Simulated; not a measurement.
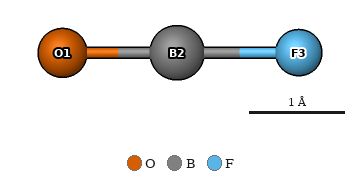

Fig. 1: The starting structure (ball-and-stick view, seen on its broad side; atoms are numbered from 1 in the order of the input).

# Run report: BOF, molecular dynamics (part 1 of 2)

System: BOF, SMILES O=BF.
Method: wPBEh/3-21G, RKS.

The geometry comes from this level: PBE0-D4/def2-TZVP. Figures and captions count atoms from 1; the log counts them from 0 in places.

Input
```yaml
crystal:
  periodic: [false, false, false]
  atoms:
    - symbol: O
      position_ang: [0.983100, -0.565100, 0.479900]
    - symbol: B
      position_ang: [0.020300, -0.011600, 0.009900]
    - symbol: F
      position_ang: [-1.003400, 0.576800, -0.489800]
basis:
  gaussian:
    orbitals: 3-21G.json
hamiltonian:
  xc: {name: wPBEh}
md:
  timestep: 0.25 fs
  n_steps: 80
  ensemble: nvt_langevin
  temperature: 1500
  initial_velocities: maxwell_boltzmann
  seed: 92
  friction: 0.01
```

Hardware: 1 thread of Arm Neoverse V2, 24 GiB of memory available, shared host.

Command:
```bash
dft run input.yaml --threads 1 --pin off --max-ram 2610MiB --events-out events.jsonl --progress --plain --runs-dir runs
```

Log
```
Functional definition: wPBEh
  name "wPBEh"
  parameter a = 0.25
  parameter omega = 0.11/bohr
  exchange = wpbe_x - a*pbe_x_sr(omega) + a*exact_x_sr(omega)
  correlation = pbe_c
317 factors; integrals over basis functions are off by at most 1.5e-4 eV
44 factors; integrals over basis functions are off by at most 3.4e-7 eV
mean field evaluation 1: about -5402.8865 eV, gradient 5.0e1 eV
mean field evaluation 2: about -5375.9337 eV, gradient 1.3e2 eV
mean field evaluation 4: about -5407.1250 eV, gradient 6.7e0 eV
mean field evaluation 8: about -5407.1813 eV, gradient 2.2e-2 eV
mean field -5407.18131806 eV, -198.7102483197 hartree, gradient 6.7e-6 eV, S^2 0.000000; 0 other end points of the search recorded, 0 dependent functions left out
the calculation of the forces begins
reference -5407.18133585 eV, -198.7102489733 hartree; 11, 11 occupied and 16, 16 virtual orbitals, 317 factors
md step     0: t =     0.00 fs  T =  1000.0 K  F+E_penalty+E_count = -5407.18131806 eV  E_kin = 0.387780 eV  (23 SCF iters)
these checks for a lower state are left out or cut short: starts, cluster_reference, orbital_swaps, neighbouring_geometries, increment
317 factors; integrals over basis functions are off by at most 1.5e-4 eV
44 factors; integrals over basis functions are off by at most 3.4e-7 eV
mean field evaluation 16: about -5407.1807 eV, gradient 1.9e-1 eV
mean field -5407.18076864 eV, -198.7102281288 hartree, gradient 2.3e-5 eV, S^2 0.000000; 0 other end points of the search recorded, 0 dependent functions left out
the calculation of the forces begins
reference -5407.18078643 eV, -198.7102287824 hartree; 11, 11 occupied and 16, 16 virtual orbitals, 317 factors
md step     1: t =     0.25 fs  T =  1011.8 K  F+E_penalty+E_count = -5407.18076864 eV  E_kin = 0.392372 eV  (21 SCF iters)
[... from here on the SCF iterations and repeated set-up lines of each step are left out, up to the last step ...]
md step     2: t =     0.50 fs  T =   954.5 K  F+E_penalty+E_count = -5407.18037653 eV  E_kin = 0.370142 eV  (21 SCF iters)
md step     3: t =     0.75 fs  T =   950.4 K  F+E_penalty+E_count = -5407.18059106 eV  E_kin = 0.368564 eV  (18 SCF iters)
md step     4: t =     1.00 fs  T =   934.0 K  F+E_penalty+E_count = -5407.18118538 eV  E_kin = 0.362171 eV  (18 SCF iters)
md step     5: t =     1.25 fs  T =   853.2 K  F+E_penalty+E_count = -5407.18153907 eV  E_kin = 0.330860 eV  (16 SCF iters)
md step     6: t =     1.50 fs  T =   820.9 K  F+E_penalty+E_count = -5407.18216567 eV  E_kin = 0.318337 eV  (18 SCF iters)
md step     7: t =     1.75 fs  T =   757.2 K  F+E_penalty+E_count = -5407.18341840 eV  E_kin = 0.293643 eV  (18 SCF iters)
md step     8: t =     2.00 fs  T =   740.3 K  F+E_penalty+E_count = -5407.18534079 eV  E_kin = 0.287090 eV  (18 SCF iters)
md step     9: t =     2.25 fs  T =   807.2 K  F+E_penalty+E_count = -5407.18813814 eV  E_kin = 0.313002 eV  (18 SCF iters)
md step    10: t =     2.50 fs  T =   818.1 K  F+E_penalty+E_count = -5407.19154634 eV  E_kin = 0.317249 eV  (20 SCF iters)
md step    11: t =     2.75 fs  T =   882.1 K  F+E_penalty+E_count = -5407.19528865 eV  E_kin = 0.342048 eV  (21 SCF iters)
md step    12: t =     3.00 fs  T =   900.8 K  F+E_penalty+E_count = -5407.19913192 eV  E_kin = 0.349308 eV  (21 SCF iters)
md step    13: t =     3.25 fs  T =   945.0 K  F+E_penalty+E_count = -5407.20292306 eV  E_kin = 0.366440 eV  (21 SCF iters)
md step    14: t =     3.50 fs  T =   977.6 K  F+E_penalty+E_count = -5407.20661663 eV  E_kin = 0.379107 eV  (24 SCF iters)
md step    15: t =     3.75 fs  T =   945.6 K  F+E_penalty+E_count = -5407.21003388 eV  E_kin = 0.366702 eV  (24 SCF iters)
md step    16: t =     4.00 fs  T =   908.3 K  F+E_penalty+E_count = -5407.21318436 eV  E_kin = 0.352236 eV  (24 SCF iters)
md step    17: t =     4.25 fs  T =   910.3 K  F+E_penalty+E_count = -5407.21594831 eV  E_kin = 0.353014 eV  (24 SCF iters)
md step    18: t =     4.50 fs  T =   923.6 K  F+E_penalty+E_count = -5407.21835257 eV  E_kin = 0.358150 eV  (24 SCF iters)
md step    19: t =     4.75 fs  T =   850.6 K  F+E_penalty+E_count = -5407.22043192 eV  E_kin = 0.329848 eV  (24 SCF iters)
md step    20: t =     5.00 fs  T =   815.3 K  F+E_penalty+E_count = -5407.22205165 eV  E_kin = 0.316141 eV  (24 SCF iters)
md step    21: t =     5.25 fs  T =   772.7 K  F+E_penalty+E_count = -5407.22319387 eV  E_kin = 0.299638 eV  (24 SCF iters)
md step    22: t =     5.50 fs  T =   722.9 K  F+E_penalty+E_count = -5407.22382299 eV  E_kin = 0.280338 eV  (24 SCF iters)
md step    23: t =     5.75 fs  T =   705.4 K  F+E_penalty+E_count = -5407.22399856 eV  E_kin = 0.273554 eV  (24 SCF iters)
md step    24: t =     6.00 fs  T =   763.8 K  F+E_penalty+E_count = -5407.22361347 eV  E_kin = 0.296186 eV  (23 SCF iters)
md step    25: t =     6.25 fs  T =   740.8 K  F+E_penalty+E_count = -5407.22262997 eV  E_kin = 0.287280 eV  (24 SCF iters)
md step    26: t =     6.50 fs  T =   711.3 K  F+E_penalty+E_count = -5407.22110881 eV  E_kin = 0.275828 eV  (24 SCF iters)
md step    27: t =     6.75 fs  T =   663.9 K  F+E_penalty+E_count = -5407.21908203 eV  E_kin = 0.257453 eV  (24 SCF iters)
md step    28: t =     7.00 fs  T =   668.3 K  F+E_penalty+E_count = -5407.21660907 eV  E_kin = 0.259150 eV  (24 SCF iters)
md step    29: t =     7.25 fs  T =   586.3 K  F+E_penalty+E_count = -5407.21388506 eV  E_kin = 0.227367 eV  (21 SCF iters)
md step    30: t =     7.50 fs  T =   519.2 K  F+E_penalty+E_count = -5407.21094625 eV  E_kin = 0.201337 eV  (21 SCF iters)
md step    31: t =     7.75 fs  T =   520.6 K  F+E_penalty+E_count = -5407.20764325 eV  E_kin = 0.201870 eV  (21 SCF iters)
md step    32: t =     8.00 fs  T =   448.2 K  F+E_penalty+E_count = -5407.20425537 eV  E_kin = 0.173809 eV  (21 SCF iters)
md step    33: t =     8.25 fs  T =   454.8 K  F+E_penalty+E_count = -5407.20063772 eV  E_kin = 0.176359 eV  (21 SCF iters)
md step    34: t =     8.50 fs  T =   421.0 K  F+E_penalty+E_count = -5407.19668303 eV  E_kin = 0.163274 eV  (21 SCF iters)
md step    35: t =     8.75 fs  T =   412.5 K  F+E_penalty+E_count = -5407.19251993 eV  E_kin = 0.159960 eV  (21 SCF iters)
md step    36: t =     9.00 fs  T =   435.9 K  F+E_penalty+E_count = -5407.18775969 eV  E_kin = 0.169026 eV  (21 SCF iters)
md step    37: t =     9.25 fs  T =   426.7 K  F+E_penalty+E_count = -5407.18255703 eV  E_kin = 0.165468 eV  (21 SCF iters)
md step    38: t =     9.50 fs  T =   408.7 K  F+E_penalty+E_count = -5407.17731331 eV  E_kin = 0.158467 eV  (21 SCF iters)
md step    39: t =     9.75 fs  T =   382.9 K  F+E_penalty+E_count = -5407.17207028 eV  E_kin = 0.148485 eV  (21 SCF iters)
md step    40: t =    10.00 fs  T =   366.1 K  F+E_penalty+E_count = -5407.16724806 eV  E_kin = 0.141959 eV  (18 SCF iters)
md step    41: t =    10.25 fs  T =   350.1 K  F+E_penalty+E_count = -5407.16292903 eV  E_kin = 0.135774 eV  (18 SCF iters)
md step    42: t =    10.50 fs  T =   333.9 K  F+E_penalty+E_count = -5407.15878771 eV  E_kin = 0.129497 eV  (18 SCF iters)
md step    43: t =    10.75 fs  T =   335.8 K  F+E_penalty+E_count = -5407.15518654 eV  E_kin = 0.130205 eV  (18 SCF iters)
md step    44: t =    11.00 fs  T =   340.6 K  F+E_penalty+E_count = -5407.15229134 eV  E_kin = 0.132089 eV  (24 SCF iters)
md step    45: t =    11.25 fs  T =   328.7 K  F+E_penalty+E_count = -5407.14950737 eV  E_kin = 0.127446 eV  (18 SCF iters)
md step    46: t =    11.50 fs  T =   357.7 K  F+E_penalty+E_count = -5407.14722787 eV  E_kin = 0.138722 eV  (18 SCF iters)
md step    47: t =    11.75 fs  T =   364.4 K  F+E_penalty+E_count = -5407.14561000 eV  E_kin = 0.141302 eV  (18 SCF iters)
md step    48: t =    12.00 fs  T =   342.8 K  F+E_penalty+E_count = -5407.14413362 eV  E_kin = 0.132945 eV  (18 SCF iters)
md step    49: t =    12.25 fs  T =   355.4 K  F+E_penalty+E_count = -5407.14305295 eV  E_kin = 0.137802 eV  (18 SCF iters)
md step    50: t =    12.50 fs  T =   359.9 K  F+E_penalty+E_count = -5407.14213738 eV  E_kin = 0.139563 eV  (18 SCF iters)
md step    51: t =    12.75 fs  T =   398.3 K  F+E_penalty+E_count = -5407.14075847 eV  E_kin = 0.154472 eV  (18 SCF iters)
md step    52: t =    13.00 fs  T =   357.7 K  F+E_penalty+E_count = -5407.13861107 eV  E_kin = 0.138706 eV  (18 SCF iters)
md step    53: t =    13.25 fs  T =   405.3 K  F+E_penalty+E_count = -5407.13601708 eV  E_kin = 0.157157 eV  (18 SCF iters)
md step    54: t =    13.50 fs  T =   438.5 K  F+E_penalty+E_count = -5407.13350473 eV  E_kin = 0.170043 eV  (18 SCF iters)
md step    55: t =    13.75 fs  T =   427.8 K  F+E_penalty+E_count = -5407.13106723 eV  E_kin = 0.165878 eV  (18 SCF iters)
md step    56: t =    14.00 fs  T =   429.1 K  F+E_penalty+E_count = -5407.12845398 eV  E_kin = 0.166388 eV  (18 SCF iters)
md step    57: t =    14.25 fs  T =   395.0 K  F+E_penalty+E_count = -5407.12559022 eV  E_kin = 0.153185 eV  (18 SCF iters)
md step    58: t =    14.50 fs  T =   363.3 K  F+E_penalty+E_count = -5407.12235642 eV  E_kin = 0.140885 eV  (18 SCF iters)
md step    59: t =    14.75 fs  T =   323.0 K  F+E_penalty+E_count = -5407.11893601 eV  E_kin = 0.125269 eV  (24 SCF iters)
md step    60: t =    15.00 fs  T =   309.0 K  F+E_penalty+E_count = -5407.11529029 eV  E_kin = 0.119840 eV  (24 SCF iters)
md step    61: t =    15.25 fs  T =   247.5 K  F+E_penalty+E_count = -5407.11158416 eV  E_kin = 0.095995 eV  (24 SCF iters)
md step    62: t =    15.50 fs  T =   270.0 K  F+E_penalty+E_count = -5407.10835800 eV  E_kin = 0.104705 eV  (21 SCF iters)
md step    63: t =    15.75 fs  T =   263.2 K  F+E_penalty+E_count = -5407.10562774 eV  E_kin = 0.102048 eV  (21 SCF iters)
md step    64: t =    16.00 fs  T =   302.4 K  F+E_penalty+E_count = -5407.10352358 eV  E_kin = 0.117261 eV  (21 SCF iters)
md step    65: t =    16.25 fs  T =   275.1 K  F+E_penalty+E_count = -5407.10236132 eV  E_kin = 0.106679 eV  (21 SCF iters)
md step    66: t =    16.50 fs  T =   286.6 K  F+E_penalty+E_count = -5407.10177136 eV  E_kin = 0.111130 eV  (21 SCF iters)
md step    67: t =    16.75 fs  T =   331.8 K  F+E_penalty+E_count = -5407.10076758 eV  E_kin = 0.128664 eV  (21 SCF iters)
md step    68: t =    17.00 fs  T =   362.1 K  F+E_penalty+E_count = -5407.09957093 eV  E_kin = 0.140406 eV  (20 SCF iters)
md step    69: t =    17.25 fs  T =   333.4 K  F+E_penalty+E_count = -5407.09872346 eV  E_kin = 0.129281 eV  (24 SCF iters)
md step    70: t =    17.50 fs  T =   327.6 K  F+E_penalty+E_count = -5407.09872932 eV  E_kin = 0.127054 eV  (21 SCF iters)
md step    71: t =    17.75 fs  T =   333.2 K  F+E_penalty+E_count = -5407.09999398 eV  E_kin = 0.129192 eV  (21 SCF iters)
md step    72: t =    18.00 fs  T =   328.2 K  F+E_penalty+E_count = -5407.10206131 eV  E_kin = 0.127261 eV  (21 SCF iters)
md step    73: t =    18.25 fs  T =   343.3 K  F+E_penalty+E_count = -5407.10446775 eV  E_kin = 0.133144 eV  (21 SCF iters)
md step    74: t =    18.50 fs  T =   378.0 K  F+E_penalty+E_count = -5407.10707519 eV  E_kin = 0.146564 eV  (20 SCF iters)
md step    75: t =    18.75 fs  T =   422.9 K  F+E_penalty+E_count = -5407.10932383 eV  E_kin = 0.163996 eV  (21 SCF iters)
md step    76: t =    19.00 fs  T =   426.4 K  F+E_penalty+E_count = -5407.11128642 eV  E_kin = 0.165362 eV  (21 SCF iters)
md step    77: t =    19.25 fs  T =   423.7 K  F+E_penalty+E_count = -5407.11292549 eV  E_kin = 0.164320 eV  (21 SCF iters)
md step    78: t =    19.50 fs  T =   478.2 K  F+E_penalty+E_count = -5407.11440020 eV  E_kin = 0.185437 eV  (21 SCF iters)
md step    79: t =    19.75 fs  T =   408.7 K  F+E_penalty+E_count = -5407.11650912 eV  E_kin = 0.158467 eV  (21 SCF iters)
these checks for a lower state are left out or cut short: starts, cluster_reference, orbital_swaps, neighbouring_geometries, increment
317 factors; integrals over basis functions are off by at most 1.8e-4 eV
44 factors; integrals over basis functions are off by at most 3.4e-7 eV
mean field -5407.11969351 eV, -198.7079836590 hartree, gradient 2.1e-5 eV, S^2 0.000000; 0 other end points of the search recorded, 0 dependent functions left out
the calculation of the forces begins
reference -5407.11971136 eV, -198.7079843152 hartree; 11, 11 occupied and 16, 16 virtual orbitals, 317 factors
317 factors; integrals over basis functions are off by at most 1.8e-4 eV
44 factors; integrals over basis functions are off by at most 3.4e-7 eV
mean field -5407.11969351 eV, -198.7079836590 hartree, gradient 2.1e-5 eV, S^2 0.000000; 1 other end points of the search recorded, 0 dependent functions left out
the calculation of the forces begins
reference -5407.11971136 eV, -198.7079843152 hartree; 11, 11 occupied and 16, 16 virtual orbitals, 317 factors
md step    80: t =    20.00 fs  T =   423.8 K  F+E_penalty+E_count = -5407.11969351 eV  E_kin = 0.164348 eV  (24 SCF iters)
```

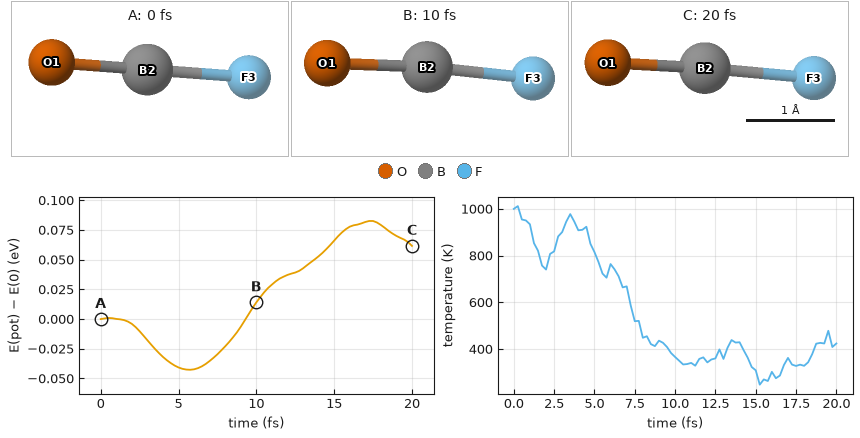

Fig. 2: Frames of the molecular dynamics (ball-and-stick, seen at a tilt) above the curves, on which the letters mark them. The trajectory kept here has 81 frames over 20 fs. The temperature starts at 1000 K, ranges from 248 to 1012 K and averages 357 K over the second half. The potential energy ends 0.062 eV above its first value. After an unweighted best fit of the last frame on the first, the root-mean-square displacement is 0.05 Å.

```
Total energy: -5407.11971136 eV, -198.7079843152 hartree
Atom 0 at     0.909067    -0.708972     0.526726 Å, force     0.318508    -0.268869     0.144175 eV/Å
Atom 1 at     0.035632    -0.043263    -0.011768 Å, force    -2.488545     1.991034    -1.345693 eV/Å
Atom 2 at    -0.952651     0.730539    -0.579973 Å, force     2.170037    -1.722165     1.201518 eV/Å
Dipole moment:    -0.216221     0.160695    -0.141505 e Å
```

Trajectory as extended XYZ (Å, eV, eV/Å), 81 frames, from step=0 to step=80
```
3
Properties=species:S:1:pos:R:3:forces:R:3 step=0 time_fs=0.0 energy=-5407.18132 temperature=1000.0
O     0.9831   -0.5651    0.4799    1.6307  -0.9373   0.7960
B     0.0203   -0.0116    0.0099   -0.2087   0.1198  -0.1018
F    -1.0034    0.5768   -0.4898   -1.4221   0.8175  -0.6942
3
Properties=species:S:1:pos:R:3:forces:R:3 step=1 time_fs=0.2 energy=-5407.18077 temperature=1011.8
O     0.9804   -0.5681    0.4811    1.6815  -0.9681   0.8238
B     0.0214   -0.0103    0.0102   -0.2903   0.1580  -0.1405
F    -1.0018    0.5787   -0.4911   -1.3912   0.8101  -0.6834
3
Properties=species:S:1:pos:R:3:forces:R:3 step=2 time_fs=0.5 energy=-5407.18038 temperature=954.5
O     0.9777   -0.5711    0.4822    1.7302  -0.9991   0.8504
B     0.0224   -0.0093    0.0102   -0.3757   0.2003  -0.1805
F    -1.0003    0.5808   -0.4923   -1.3545   0.7988  -0.6698
3
Properties=species:S:1:pos:R:3:forces:R:3 step=3 time_fs=0.8 energy=-5407.18059 temperature=950.4
O     0.9752   -0.5741    0.4833    1.7540  -1.0164   0.8646
B     0.0232   -0.0083    0.0101   -0.4352   0.2291  -0.2081
F    -0.9989    0.5832   -0.4935   -1.3188   0.7874  -0.6565
3
Properties=species:S:1:pos:R:3:forces:R:3 step=4 time_fs=1.0 energy=-5407.18119 temperature=934.0
O     0.9728   -0.5769    0.4843    1.7587  -1.0229   0.8697
B     0.0239   -0.0072    0.0101   -0.4716   0.2452  -0.2251
F    -0.9975    0.5857   -0.4947   -1.2870   0.7778  -0.6446
3
Properties=species:S:1:pos:R:3:forces:R:3 step=5 time_fs=1.2 energy=-5407.18154 temperature=853.2
O     0.9706   -0.5796    0.4852    1.7691  -1.0330   0.8778
B     0.0245   -0.0061    0.0101   -0.5120   0.2642  -0.2448
F    -0.9961    0.5882   -0.4959   -1.2571   0.7687  -0.6330
3
Properties=species:S:1:pos:R:3:forces:R:3 step=6 time_fs=1.5 energy=-5407.18217 temperature=820.9
O     0.9684   -0.5823    0.4858    1.7833  -1.0455   0.8875
B     0.0253   -0.0052    0.0098   -0.5695   0.2941  -0.2726
F    -0.9948    0.5907   -0.4973   -1.2138   0.7514  -0.6149
3
Properties=species:S:1:pos:R:3:forces:R:3 step=7 time_fs=1.8 energy=-5407.18342 temperature=757.2
O     0.9665   -0.5849    0.4864    1.7803  -1.0474   0.8884
B     0.0260   -0.0044    0.0093   -0.6151   0.3173  -0.2940
F    -0.9938    0.5931   -0.4988   -1.1653   0.7302  -0.5943
3
Properties=species:S:1:pos:R:3:forces:R:3 step=8 time_fs=2.0 energy=-5407.18534 temperature=740.3
O     0.9647   -0.5873    0.4874    1.7541  -1.0349   0.8775
B     0.0265   -0.0036    0.0088   -0.6386   0.3273  -0.3043
F    -0.9928    0.5956   -0.5005   -1.1155   0.7076  -0.5732
3
Properties=species:S:1:pos:R:3:forces:R:3 step=9 time_fs=2.2 energy=-5407.18814 temperature=807.2
O     0.9631   -0.5898    0.4885    1.7089  -1.0100   0.8565
B     0.0272   -0.0027    0.0083   -0.6579   0.3337  -0.3117
F    -0.9922    0.5981   -0.5021   -1.0509   0.6763  -0.5447
3
Properties=species:S:1:pos:R:3:forces:R:3 step=10 time_fs=2.5 energy=-5407.19155 temperature=818.1
O     0.9617   -0.5925    0.4897    1.6494  -0.9756   0.8277
B     0.0280   -0.0016    0.0078   -0.6766   0.3385  -0.3182
F    -0.9917    0.6008   -0.5037   -0.9728   0.6371  -0.5095
3
Properties=species:S:1:pos:R:3:forces:R:3 step=11 time_fs=2.8 energy=-5407.19529 temperature=882.1
O     0.9605   -0.5951    0.4910    1.5655  -0.9252   0.7857
B     0.0287   -0.0006    0.0071   -0.6648   0.3243  -0.3082
F    -0.9912    0.6037   -0.5054   -0.9007   0.6009  -0.4775
3
Properties=species:S:1:pos:R:3:forces:R:3 step=12 time_fs=3.0 energy=-5407.19913 temperature=900.8
O     0.9592   -0.5977    0.4924    1.4630  -0.8620   0.7331
B     0.0293    0.0006    0.0060   -0.6275   0.2936  -0.2835
F    -0.9908    0.6065   -0.5072   -0.8354   0.5684  -0.4496
3
Properties=species:S:1:pos:R:3:forces:R:3 step=13 time_fs=3.2 energy=-5407.20292 temperature=945.0
O     0.9579   -0.6003    0.4938    1.3624  -0.7992   0.6803
B     0.0300    0.0015    0.0047   -0.6041   0.2707  -0.2641
F    -0.9906    0.6094   -0.5091   -0.7583   0.5285  -0.4162
3
Properties=species:S:1:pos:R:3:forces:R:3 step=14 time_fs=3.5 energy=-5407.20662 temperature=977.6
O     0.9566   -0.6031    0.4954    1.2614  -0.7348   0.6262
B     0.0309    0.0024    0.0033   -0.5909   0.2527  -0.2485
F    -0.9905    0.6123   -0.5110   -0.6704   0.4821  -0.3777
3
Properties=species:S:1:pos:R:3:forces:R:3 step=15 time_fs=3.8 energy=-5407.21003 temperature=945.6
O     0.9554   -0.6058    0.4970    1.1607  -0.6689   0.5715
B     0.0319    0.0035    0.0020   -0.5847   0.2369  -0.2355
F    -0.9905    0.6150   -0.5131   -0.5760   0.4320  -0.3359
3
Properties=species:S:1:pos:R:3:forces:R:3 step=16 time_fs=4.0 energy=-5407.21318 temperature=908.3
O     0.9542   -0.6085    0.4986    1.0498  -0.5948   0.5103
B     0.0327    0.0046    0.0006   -0.5639   0.2104  -0.2140
F    -0.9908    0.6176   -0.5151   -0.4859   0.3844  -0.2963
3
Properties=species:S:1:pos:R:3:forces:R:3 step=17 time_fs=4.2 energy=-5407.21595 temperature=910.3
O     0.9532   -0.6113    0.4999    0.9287  -0.5124   0.4428
B     0.0337    0.0059   -0.0008   -0.5224   0.1693  -0.1815
F    -0.9908    0.6202   -0.5171   -0.4063   0.3432  -0.2613
3
Properties=species:S:1:pos:R:3:forces:R:3 step=18 time_fs=4.5 energy=-5407.21835 temperature=923.6
O     0.9523   -0.6144    0.5011    0.8041  -0.4261   0.3735
B     0.0346    0.0072   -0.0019   -0.4786   0.1247  -0.1492
F    -0.9908    0.6228   -0.5191   -0.3255   0.3015  -0.2243
3
Properties=species:S:1:pos:R:3:forces:R:3 step=19 time_fs=4.8 energy=-5407.22043 temperature=850.6
O     0.9516   -0.6175    0.5023    0.6754  -0.3362   0.3021
B     0.0353    0.0084   -0.0027   -0.4337   0.0791  -0.1174
F    -0.9909    0.6253   -0.5211   -0.2416   0.2570  -0.1847
3
Properties=species:S:1:pos:R:3:forces:R:3 step=20 time_fs=5.0 energy=-5407.22205 temperature=815.3
O     0.9510   -0.6206    0.5034    0.5448  -0.2443   0.2295
B     0.0359    0.0095   -0.0033   -0.3813   0.0292  -0.0825
F    -0.9909    0.6279   -0.5230   -0.1635   0.2151  -0.1470
3
Properties=species:S:1:pos:R:3:forces:R:3 step=21 time_fs=5.2 energy=-5407.22319 temperature=772.7
O     0.9504   -0.6236    0.5046    0.4135  -0.1505   0.1568
B     0.0363    0.0107   -0.0036   -0.3278  -0.0226  -0.0483
F    -0.9911    0.6304   -0.5248   -0.0857   0.1731  -0.1085
```

The run behind this (3 atoms in its input) took 28 s on one thread of Arm Neoverse V2. The machine was shared, and the program was a development build.
